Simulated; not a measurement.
**A ladder of methods for CH4FSi (SMILES [CH2][SiH2]F)**

CH4FSi has 7 atoms, charge 0, and is taken as a doublet. SMILES: `[CH2][SiH2]F`. The shape was relaxed beforehand at B3LYP/def2-SVP. This is one conformer, not always the lowest.

```xyz
7

C    -0.8777    0.2853   -0.6195
Si    0.5946   -0.1558    0.3964
F     0.6590   -1.7773    0.5579
H    -1.5466   -0.4694   -1.0488
H    -1.1475    1.3243   -0.8435
H     0.5159    0.4377    1.7626
H     1.8637    0.2873   -0.2507
```

Quantity: the dissociation energy of the Si2–C1 bond into doublet SiH2F and singlet CH2 (shapes relaxed at B3LYP/def2-SVP, no zero-point term), in eV. The values are calculated.

```json
{"level": "UBLYP/def2-TZVP", "kind": "GGA", "program": "unnamed code", "value (eV)": "4.82", "less CCSD(T)/def2-TZVP": "-0.12", "CPU time (all runs)": "5 s"}
{"level": "UPBE/def2-TZVP", "kind": "GGA", "program": "unnamed code", "value (eV)": "5.16", "less CCSD(T)/def2-TZVP": "+0.22", "CPU time (all runs)": "4.9 s"}
{"level": "U-r2SCAN/def2-TZVP", "kind": "meta-GGA", "program": "unnamed code", "value (eV)": "5.36", "less CCSD(T)/def2-TZVP": "+0.42", "CPU time (all runs)": "11 s"}
{"level": "UB3LYP/def2-TZVP", "kind": "global hybrid", "program": "unnamed code", "value (eV)": "4.96", "less CCSD(T)/def2-TZVP": "+0.02", "CPU time (all runs)": "5.5 s"}
{"level": "UPBE0-D4/def2-TZVP", "kind": "global hybrid", "program": "unnamed code", "value (eV)": "5.28", "less CCSD(T)/def2-TZVP": "+0.34", "CPU time (all runs)": "5.8 s"}
{"level": "UB2PLYP/def2-TZVP", "kind": "double hybrid", "program": "unnamed code", "value (eV)": "5.04", "less CCSD(T)/def2-TZVP": "+0.10", "CPU time (all runs)": "8.8 s"}
{"level": "RPA@PBE/def2-TZVP", "kind": "RPA", "program": "unnamed code", "value (eV)": "4.56", "less CCSD(T)/def2-TZVP": "-0.38", "CPU time (all runs)": "7.8 s"}
{"level": "UCCSD(T)/def2-TZVP", "kind": "coupled cluster or CI", "program": "unnamed code", "value (eV)": "4.94", "less CCSD(T)/def2-TZVP": "0.00", "CPU time (all runs)": "59 s"}
```

Differences are taken from UCCSD(T)/def2-TZVP for orientation; it has basis-set and higher-order errors of its own. The values span 4.56 to 5.36 eV. A fragment with an even electron count was run as a singlet and may have a lower triplet. Measured bond enthalpies also hold zero-point and thermal terms, a few tenths of an eV less. CPU times are rough (shared hosts).

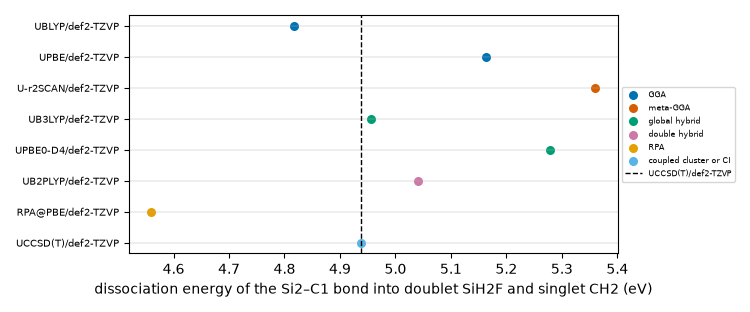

The values of the table, level by level.

Hardware for the timed runs behind this: one thread of Arm Neoverse V1. The machines were shared with other jobs. The program was a development build.
